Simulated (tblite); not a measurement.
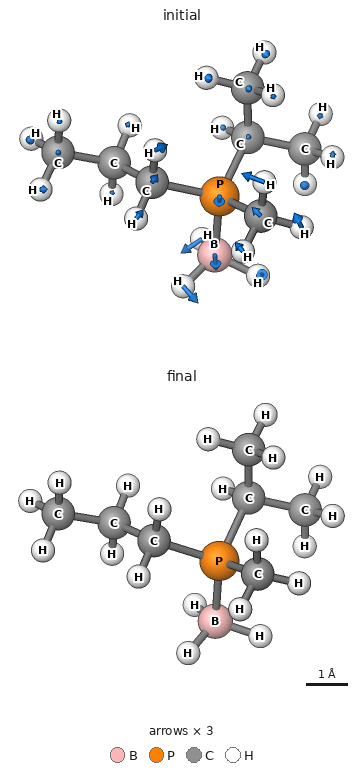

The structure of C7H20BP before (top) and after (bottom) a relaxation, at one scale. The blue arrows give the displacements, 3 times their true length.

The picture is a ball-and-stick view, seen face on.

All numbers below come from tblite 0.8.0, GFN2-xTB geometry optimisation, gas phase. 

Question: What changed between the two?

Answer: The largest move after the best rigid fit is that of an H atom, 0.22 Å. Largest moves by element: H 0.22 Å, B 0.18 Å, P 0.16 Å, C 0.11 Å. Near-neighbour distances that change, for instance: C–P 1.802 → 1.837 Å, C–H 1.120 → 1.088 Å, C–P 1.838 → 1.865 Å, B–P 1.896 → 1.923 Å. Bond angles that change, for instance: C–P–C 107.4° → 100.4°, B–P–C 109.9° → 116.3°, C–P–C 111.0° → 104.9°. Over 63 geometry steps the energy falls by 0.413 eV. The run took 0.6 s on 1 thread of Arm Neoverse V2, on a shared host.
